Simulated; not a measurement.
# Single-point calculation, with input and output: OsBr3 (part 1 of 2)

System: OsBr3 (8 atoms in the cell).
Method: DFT PBE+U, scalar-relativistic, plane waves, PAW, Ueff = 2 eV on Os d.

The structure was built on a prototype by a generator; it need not be a known phase. The run did not end well. It belongs to a series of runs on one base structure; here: coarse mesh, to find the state of the open shells.

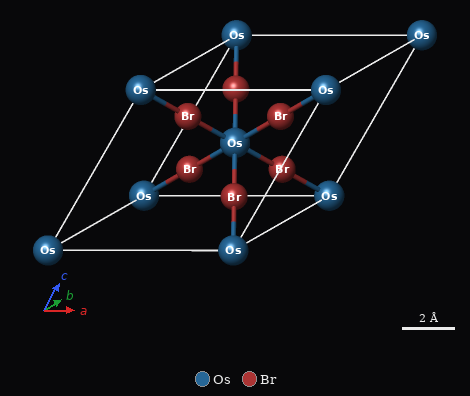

**Figure 1.** The input geometry (ball-and-stick view of the reduced cell, seen at an oblique angle). An atom can appear more than once, as a periodic image.

## Input
```yaml
crystal:
  lattice:
    - [5.1360469148, 0.0, 5.1360469148]
    - [0.0, 5.1360469148, 5.1360469148]
    - [0.0, 0.0, 10.2720938296]
  atoms:
    - { symbol: Os, position: [0.0, 0.0, 0.0], spin: 1.0 }
    - { symbol: Br, position: [0.5, 0.0, 0.75] }
    - { symbol: Br, position: [0.0, 0.0, 0.25] }
    - { symbol: Br, position: [0.0, 0.5, 0.75] }
    - { symbol: Os, position: [0.0, 0.0, 0.5], spin: -1.0 }
    - { symbol: Br, position: [0.5, 0.0, 0.25] }
    - { symbol: Br, position: [0.0, 0.0, 0.75] }
    - { symbol: Br, position: [0.0, 0.5, 0.25] }
basis:
  ecutwfc: 420
  ecutrho_ratio: 4
kpoints:
  mp_grid: { grid: [3, 3, 3] }
hamiltonian:
  xc: pbe
  hubbard: { sites: [{ species: Os, l: d, u_eff: 2.0 }] }
scf:
  occupations: { method: gaussian, width: 0.05 }
output:
  forces: true
  stress: true
  eigenvalues: true
  populations: true
  hubbard: { sites: [{ species: Os, l: d }] }
magnetization:
  spin_polarized: true
```

Command:
```bash
dft run input.yaml --threads 2 --pin off --max-ram 2662MiB --backend cpu --events-out ev --progress --plain --runs-dir out
```

## Output
```
Os: projections on atomic orbitals take those of the free atom [Kr 4d10 4f14] 5s2 5p6 5d6 6s2, of charge +0.00 (hamiltonian.pseudopotentials.projection_atoms); the dataset's partial waves leave at most 7.8e-5 of an orbital's norm unspanned inside its sphere
Br: projections on atomic orbitals take those of the free atom [Ar 3d10] 4s2 4p5, of charge +0.00 (hamiltonian.pseudopotentials.projection_atoms); the dataset's partial waves leave at most 2.8e-6 of an orbital's norm unspanned inside its sphere
Engine: dft, aarch64-unknown-linux-gnu
Pseudopotentials: kind: paw
Pseudopotential: Os, paw, valence charge 16, recommended cutoff 420 eV (normal), Os.paw
Pseudopotential: Br, paw, valence charge 7, recommended cutoff 420 eV (normal), Br.paw
Functional definition: PBE
  parameter kappa = 0.804
  parameter beta = 0.06672455060314922
  exchange = pbe_x(kappa = kappa, mu = beta*pi^2/3)
  correlation = pbe_c(beta = beta)
Crystal: 8 atoms, lattice volume = 270.967 Å³
Basis set: ecut = 420 eV, 5209 PW (Γ), exchange–correlation on 100×100×144 points (8 copies of the dense FFT grid, shifted against one another)
Bands: 46, of which v1, the nominal top of the filled ones, is band 37 counted from 1 (36 counted from 0)
Symmetry: 48 space group operations
Space group: Fm-3m (ITA 225), of the structure as read, at distance tolerance 6.5e-5 Å
Magnetic group: BNS 225.121 (UNI 1623), of the structure as read, at distance tolerance 6.5e-5 Å
k-points: 4 of 27
Non-local potential: Os, projectors of the file, l = 0: 3, l = 1: 2, l = 2: 2, l = 3: 1
Non-local potential: Br, projectors of the file, l = 0: 2, l = 1: 2, l = 2: 2
PAW form: soft (Blöchl's): semilocal exchange-correlation on the pseudo side does not see the compensation charge
PAW one-centre angular grid: Os, 590 points (default); XC on 64 Gauss nodes
PAW one-centre angular grid: Br, 110 points (default); XC on 64 Gauss nodes
Initial density: superposition of atomic densities (chi_scale 0.1, normalization cell, long waves kept (reshape's long-wave potential 0.01 eV rms))
Starting moments: Σ|m| = 2 μB on 2 of 8 sites
Starting magnetic order: antiferromagnet; a translation exchanges its spin sublattices: spin-degenerate at every k-point
Initial wavefunctions: pseudopotential atomic-orbital guess
Functional: x = pbe(κ = 0.804, μ = 0.2195149727645171), c = pbe(β = 0.06672455060314922)
SCF iter   1: F=—  HF=-39461.463987 eV  |F-HF|=—  |Δ(HF+E_count)|=         —  Δρ=2.14e-2 (↑2.14e-2 ↓2.14e-2)  dr2=7.40e0  dr2_m=1.59e-1  M=0.000 μB ∫|m|=2.204 μB  β_m=1.00  ethr=3.10e-3  ⟨swp⟩=9.8  Hψ=823  notcnv=0  defer=1
preconditioner: auto → Resta (q_TF=auto, 2.198 Å⁻¹)  ε∞=5.2  [insulator: Δε(μ)=0.152 eV  Ē_g=8.339 eV  σ=0.050 eV  W_gap=0.57  n_scr=58 (ndim 8)  ℏωp=17.2 eV  f_vac=0.198  D(μ)=17.47/eV (n_scr^D=168)  ε∞_Penn≈5.2]
spin=Collinear: Resta preconditioning applied to the charge; magnetization (m = ρ↑ − ρ↓) channel mixes plain (no charge-response kernel on spin).
SCF iter   2: F=—  HF=-39460.737818 eV  |F-HF|=—  |Δ(HF+E_count)|=   7.26e-1  Δρ=9.22e-3 (↑9.22e-3 ↓9.22e-3)  dr2=2.50e-1  dr2_m=6.88e-2  M=0.000 μB ∫|m|=2.856 μB  β_m=1.00  ethr=3.10e-3  ⟨swp⟩=2.0  Hψ=318  notcnv=0  defer=4
SCF iter   3: F=—  HF=-39460.885388 eV  |F-HF|=—  |Δ(HF+E_count)|=   1.48e-1  Δρ=5.61e-3 (↑5.61e-3 ↓5.61e-3)  dr2=7.90e-2  dr2_m=1.61e-2  M=0.000 μB ∫|m|=3.190 μB  β_m=1.00  ethr=3.38e-4  ⟨swp⟩=2.0  Hψ=224  notcnv=0  defer=10
SCF iter   4: F=—  HF=-39460.953599 eV  |F-HF|=—  |Δ(HF+E_count)|=   6.82e-2  Δρ=1.06e-3 (↑1.06e-3 ↓1.06e-3)  dr2=4.17e-3  dr2_m=2.21e-3  M=0.000 μB ∫|m|=3.324 μB  β_m=0.30  ethr=1.07e-4  ⟨swp⟩=2.5  Hψ=365  notcnv=0  defer=10
Mixer restart at iter 4: flushing history
spin-set hold released at iteration 4 (site moments contracting): the magnetisation degrees of freedom join the quasi-Newton model from the next iteration; the mixer history was flushed
SCF iter   5: F=—  HF=-39460.990479 eV  |F-HF|=—  |Δ(HF+E_count)|=   3.69e-2  Δρ=9.86e-4 (↑9.86e-4 ↓9.86e-4)  dr2=2.87e-3  dr2_m=2.04e-3  M=0.000 μB ∫|m|=3.357 μB  β_m=0.65  ethr=5.63e-6  ⟨swp⟩=1.2  Hψ=175  notcnv=0  defer=10
SCF iter   6: F=—  HF=-39461.032026 eV  |F-HF|=—  |Δ(HF+E_count)|=   4.15e-2  Δρ=4.78e-4 (↑4.78e-4 ↓4.78e-4)  dr2=2.20e-3  dr2_m=2.95e-4  M=0.000 μB ∫|m|=3.444 μB  β_m=0.61  ethr=3.87e-6  ⟨swp⟩=2.0  Hψ=297  notcnv=0  defer=10
SCF iter   7: F=—  HF=-39461.031919 eV  |F-HF|=—  |Δ(HF+E_count)|=   1.08e-4  Δρ=3.12e-4 (↑3.12e-4 ↓3.12e-4)  dr2=2.84e-4  dr2_m=2.17e-4  M=0.000 μB ∫|m|=3.463 μB  β_m=0.80  ethr=2.98e-6  ⟨swp⟩=2.0  Hψ=266  notcnv=0  defer=10
SCF iter   8: F=—  HF=-39461.032178 eV  |F-HF|=—  |Δ(HF+E_count)|=   2.59e-4  Δρ=1.03e-4 (↑1.03e-4 ↓1.03e-4)  dr2=1.92e-5  dr2_m=2.47e-5  M=0.000 μB ∫|m|=3.483 μB  β_m=0.90  ethr=3.83e-7  ⟨swp⟩=2.0  Hψ=267  notcnv=0  defer=10
SCF iter   9: F=—  HF=-39461.032202 eV  |F-HF|=—  |Δ(HF+E_count)|=   2.37e-5  Δρ=2.48e-5 (↑2.48e-5 ↓2.48e-5)  dr2=9.84e-7  dr2_m=1.39e-6  M=0.000 μB ∫|m|=3.494 μB  β_m=0.95  ethr=2.59e-8  ⟨swp⟩=2.0  Hψ=323  notcnv=0  defer=10
iter 10 did not close the SCF: its close was put off for a magnetic moment that had not settled (scf_convergence_deferred on its scf_iter line)
SCF iter  10: F=-39461.032203 eV  HF=-39461.032202 eV  |F-HF|=1.01e-7  |Δ(HF+E_count)|=   6.25e-7  Δρ=5.29e-6 (↑5.29e-6 ↓5.29e-6)  dr2=8.37e-8  dr2_m=5.81e-8  M=0.000 μB ∫|m|=3.496 μB  β_m=0.98  ethr=1.35e-10  ⟨swp⟩=11.8  Hψ=974  notcnv=0
SCF iter  11: F=-39461.032203 eV  HF=-39461.032203 eV  |F-HF|=1.17e-8  |Δ(HF+E_count)|=   2.24e-7  Δρ=1.12e-6 (↑1.12e-6 ↓1.12e-6)  dr2=1.14e-8  dr2_m=2.18e-9  M=0.000 μB ∫|m|=3.497 μB  ethr=1.13e-10  ⟨swp⟩=4.0  Hψ=680  notcnv=0
SCF 1 converged in 11 iterations: F = -39461.032203 eV  dr2 = 1.14e-8
  greatest PAW one-centre occupation: 1.000 electrons in one spin orbital (limit 2), on the Os atom at site 4 (counted from 0), in its partial waves of l = 0
Symmetry: 12 space group operations
k-points: 6 of 27
Initial density: read from a saved state, or passed on in memory by an earlier SCF of this step, an earlier step, the calling program or the single point that the run made first
Starting moments: Σ|m| = 2 μB on 2 of 8 sites; this step starts from the density that it was given
Initial wavefunctions: those read from a saved state, or passed on in memory by an earlier step or the calling program
the translation (0, 0, 0.5) carries every atom to within crystal.symmetry.tolerance of an atom of its element with the starting moment reversed, but both spin channels are solved: the run starts from a saved state that isn't shown to keep it, or this solve from the single point that its walk made first
iter 1 solved again at ethr=1.55e-11 eV; its pass at ethr=1.35e-6 eV (dr2=1.14e-8 eV) is discarded
SCF iter   1: F=—  HF=-39461.032203 eV  |F-HF|=—  |Δ(HF+E_count)|=         —  Δρ=1.12e-6 (↑1.12e-6 ↓1.12e-6)  dr2=1.14e-8  dr2_m=2.19e-9  M=-0.000 μB ∫|m|=3.497 μB  ethr=1.55e-11  ⟨swp⟩=1.0  Hψ=2580  notcnv=0
preconditioner: auto → Resta (q_TF=auto, 2.198 Å⁻¹)  ε∞=4.9  [insulator: Δε(μ)=0.118 eV  Ē_g=8.657 eV  σ=0.050 eV  W_gap=0.59  n_scr=58 (ndim 8)  ℏωp=17.2 eV  f_vac=0.216  D(μ)=18.32/eV (n_scr^D=180)  ε∞_Penn≈4.9]
spin=Collinear: Resta preconditioning applied to the charge; magnetization (m = ρ↑ − ρ↓) channel mixes plain (no charge-response kernel on spin).
SCF iter   2: F=—  HF=-39461.399490 eV  |F-HF|=—  |Δ(HF+E_count)|=   3.67e-1  Δρ=2.74e-3 (↑1.99e-3 ↓2.74e-3)  dr2=1.04e-1  dr2_m=4.70e-3  M=-0.081 μB ∫|m|=3.737 μB  ethr=4.14e-6  ⟨swp⟩=1.0  Hψ=2834  notcnv=0
preconditioner: auto → none  [metal: Δε(μ)=0.034 eV  Ē_g=8.669 eV  σ=0.050 eV  W_gap=0.34  n_scr=58 (ndim 8)  ℏωp=17.2 eV  f_vac=0.216  D(μ)=5.60/eV (n_scr^D=26)]
SCF iter   3: F=—  HF=-39461.396282 eV  |F-HF|=—  |Δ(HF+E_count)|=   3.21e-3  Δρ=4.77e-4 (↑4.77e-4 ↓4.39e-4)  dr2=3.76e-3  dr2_m=8.52e-5  M=-0.098 μB ∫|m|=3.786 μB  ethr=1.35e-6  ⟨swp⟩=1.2  Hψ=1948  notcnv=0
SCF iter   4: F=—  HF=-39461.409929 eV  |F-HF|=—  |Δ(HF+E_count)|=   1.36e-2  Δρ=1.38e-4 (↑1.30e-4 ↓1.38e-4)  dr2=1.20e-4  dr2_m=2.47e-5  M=-0.519 μB ∫|m|=3.415 μB  ethr=1.35e-6  ⟨swp⟩=1.2  Hψ=1656  notcnv=0
SCF iter   5: F=—  HF=-39461.409970 eV  |F-HF|=—  |Δ(HF+E_count)|=   4.13e-5  Δρ=2.42e-5 (↑2.02e-5 ↓2.42e-5)  dr2=6.52e-6  dr2_m=3.21e-7  M=-0.519 μB ∫|m|=3.404 μB  ethr=2.09e-7  ⟨swp⟩=1.0  Hψ=1526  notcnv=0
SCF iter   6: F=—  HF=-39461.409970 eV  |F-HF|=—  |Δ(HF+E_count)|=   6.79e-7  Δρ=4.64e-6 (↑3.60e-6 ↓4.64e-6)  dr2=3.40e-7  dr2_m=1.23e-8  M=-0.519 μB ∫|m|=3.403 μB  ethr=9.59e-9  ⟨swp⟩=1.0  Hψ=1423  notcnv=0
SCF iter   7: F=—  HF=-39461.409970 eV  |F-HF|=—  |Δ(HF+E_count)|=   2.93e-8  Δρ=1.77e-6 (↑1.62e-6 ↓1.77e-6)  dr2=5.15e-8  dr2_m=1.47e-9  M=-0.519 μB ∫|m|=3.403 μB  ethr=1.35e-10  ⟨swp⟩=1.4  Hψ=1570  notcnv=0
SCF iter   8: F=-39461.409970 eV  HF=-39461.409970 eV  |F-HF|=4.53e-9  |Δ(HF+E_count)|=   5.27e-9  Δρ=4.62e-7 (↑3.53e-7 ↓4.62e-7)  dr2=5.01e-9  dr2_m=1.10e-10  M=-0.519 μB ∫|m|=3.403 μB  ethr=7.50e-11  ⟨swp⟩=1.0  Hψ=1544  notcnv=0
SCF iter   9: F=-39461.409970 eV  HF=-39461.409970 eV  |F-HF|=4.53e-9  |Δ(HF+E_count)|=    0.00e0  Δρ=4.61e-7 (↑3.53e-7 ↓4.61e-7)  dr2=5.01e-9  dr2_m=1.11e-10  M=-0.519 μB ∫|m|=3.403 μB  ethr=6.77e-12  ⟨swp⟩=1.3  Hψ=1600  notcnv=0
SCF 2 converged in 9 iterations: F = -39461.409970 eV  dr2 = 5.01e-9
the translation (0, 0, 0.5) carries every atom to within crystal.symmetry.tolerance of an atom of its element with the starting moment reversed, but both spin channels are solved: the run starts from a saved state that isn't shown to keep it, or this solve from the single point that its walk made first
iter 1 solved again at ethr=6.81e-12 eV; its pass at ethr=3.10e-3 eV (dr2=5.04e-9 eV) is discarded
SCF iter   1: F=—  HF=-39461.409970 eV  |F-HF|=—  |Δ(HF+E_count)|=         —  Δρ=4.61e-7 (↑3.53e-7 ↓4.61e-7)  dr2=4.99e-9  dr2_m=1.11e-10  M=-0.519 μB ∫|m|=3.403 μB  β_m=0.30  ethr=6.81e-12  ⟨swp⟩=2.1  Hψ=2015  notcnv=0
preconditioner: auto → none  [metal: Δε(μ)=0.019 eV  Ē_g=8.662 eV  σ=0.050 eV  W_gap=0.20  n_scr=58 (ndim 8)  ℏωp=17.2 eV  f_vac=0.215  D(μ)=7.66/eV (n_scr^D=58)]
SCF iter   2: F=-39461.409970 eV  HF=-39461.409970 eV  |F-HF|=2.68e-8  |Δ(HF+E_count)|=   1.91e-9  Δρ=1.14e-6 (↑7.05e-7 ↓1.14e-6)  dr2=2.91e-8  dr2_m=2.97e-10  M=-0.519 μB ∫|m|=3.403 μB  ethr=6.74e-12  ⟨swp⟩=8.3  Hψ=1562  notcnv=0
SCF 3 converged in 2 iterations: F = -39461.409970 eV  dr2 = 2.91e-8
Symmetry: 4 space group operations
k-points: 10 of 27
the translation (0, 0, 0.5) carries every atom to within crystal.symmetry.tolerance of an atom of its element with the starting moment reversed, but both spin channels are solved: the run starts from a saved state that isn't shown to keep it, or this solve from the single point that its walk made first
iter 1 solved again at ethr=3.94e-11 eV; its pass at ethr=1.35e-6 eV (dr2=2.91e-8 eV) is discarded
SCF iter   1: F=—  HF=-39461.409970 eV  |F-HF|=—  |Δ(HF+E_count)|=         —  Δρ=1.14e-6 (↑7.06e-7 ↓1.14e-6)  dr2=2.92e-8  dr2_m=2.98e-10  M=-0.519 μB ∫|m|=3.403 μB  ethr=3.94e-11  ⟨swp⟩=1.0  Hψ=4260  notcnv=0
SCF iter   2: F=—  HF=-39461.550591 eV  |F-HF|=—  |Δ(HF+E_count)|=   1.41e-1  Δρ=1.72e-3 (↑1.72e-3 ↓8.45e-4)  dr2=1.06e-2  dr2_m=2.13e-3  M=0.002 μB ∫|m|=4.072 μB  ethr=1.40e-6  ⟨swp⟩=1.1  Hψ=4962  notcnv=0
preconditioner: auto → Resta (q_TF=auto, 2.198 Å⁻¹)  ε∞=4.9  [insulator: Δε(μ)=0.358 eV  Ē_g=8.674 eV  σ=0.050 eV  W_gap=0.76  n_scr=58 (ndim 8)  ℏωp=17.2 eV  f_vac=0.215  D(μ)=3.52/eV (n_scr^D=14)  ε∞_Penn≈4.9]
spin=Collinear: Resta preconditioning applied to the charge; magnetization (m = ρ↑ − ρ↓) channel mixes plain (no charge-response kernel on spin).
SCF iter   3: F=—  HF=-39461.552341 eV  |F-HF|=—  |Δ(HF+E_count)|=   1.75e-3  Δρ=2.98e-4 (↑2.98e-4 ↓2.40e-4)  dr2=1.14e-3  dr2_m=6.06e-5  M=0.068 μB ∫|m|=4.128 μB  ethr=1.35e-6  ⟨swp⟩=1.2  Hψ=2759  notcnv=0
SCF iter   4: F=—  HF=-39461.553863 eV  |F-HF|=—  |Δ(HF+E_count)|=   1.52e-3  Δρ=1.69e-4 (↑1.69e-4 ↓1.26e-4)  dr2=2.42e-4  dr2_m=2.29e-5  M=0.063 μB ∫|m|=4.139 μB  ethr=1.35e-6  ⟨swp⟩=1.4  Hψ=2703  notcnv=0
SCF iter   5: F=—  HF=-39461.555475 eV  |F-HF|=—  |Δ(HF+E_count)|=   1.61e-3  Δρ=8.88e-5 (↑7.70e-5 ↓8.88e-5)  dr2=5.18e-5  dr2_m=1.05e-5  M=-0.063 μB ∫|m|=4.160 μB  ethr=3.87e-7  ⟨swp⟩=1.1  Hψ=3071  notcnv=0
SCF iter   6: F=—  HF=-39461.555556 eV  |F-HF|=—  |Δ(HF+E_count)|=   8.08e-5  Δρ=1.76e-5 (↑1.40e-5 ↓1.76e-5)  dr2=2.94e-6  dr2_m=1.64e-7  M=-0.068 μB ∫|m|=4.165 μB  ethr=8.69e-8  ⟨swp⟩=1.0  Hψ=2619  notcnv=0
SCF iter   7: F=—  HF=-39461.555557 eV  |F-HF|=—  |Δ(HF+E_count)|=   4.06e-7  Δρ=4.68e-6 (↑4.55e-6 ↓4.68e-6)  dr2=6.89e-7  dr2_m=7.76e-9  M=-0.068 μB ∫|m|=4.166 μB  ethr=4.33e-9  ⟨swp⟩=1.0  Hψ=2628  notcnv=0
SCF iter   8: F=-39461.555557 eV  HF=-39461.555557 eV  |F-HF|=1.30e-8  |Δ(HF+E_count)|=   3.61e-8  Δρ=1.46e-6 (↑1.46e-6 ↓1.27e-6)  dr2=1.93e-8  dr2_m=2.25e-9  M=-0.068 μB ∫|m|=4.166 μB  ethr=1.35e-10  ⟨swp⟩=1.9  Hψ=2433  notcnv=0
SCF iter   9: F=-39461.555557 eV  HF=-39461.555557 eV  |F-HF|=1.29e-8  |Δ(HF+E_count)|=  2.11e-10  Δρ=1.47e-6 (↑1.47e-6 ↓1.27e-6)  dr2=1.92e-8  dr2_m=2.29e-9  M=-0.068 μB ∫|m|=4.166 μB  ethr=2.61e-11  ⟨swp⟩=1.4  Hψ=3103  notcnv=0
SCF 4 converged in 9 iterations: F = -39461.555557 eV  dr2 = 1.92e-8
  greatest PAW one-centre occupation: 1.000 electrons in one spin orbital (limit 2), on the Os atom at site 4 (counted from 0), in its partial waves of l = 1
the translation (0, 0, 0.5) carries every atom to within crystal.symmetry.tolerance of an atom of its element with the starting moment reversed, but both spin channels are solved: the run starts from a saved state that isn't shown to keep it, or this solve from the single point that its walk made first
iter 1 solved again at ethr=2.59e-11 eV; its pass at ethr=3.10e-3 eV (dr2=1.91e-8 eV) is discarded
```

Cost: the PBE+U single point behind this (8 atoms in its input) was stopped at its time limit after 3.4 min of wall time on 2 threads of Arm Neoverse V2, with a peak memory of 1.3 GiB. The host was shared with other jobs. The program was a development build.
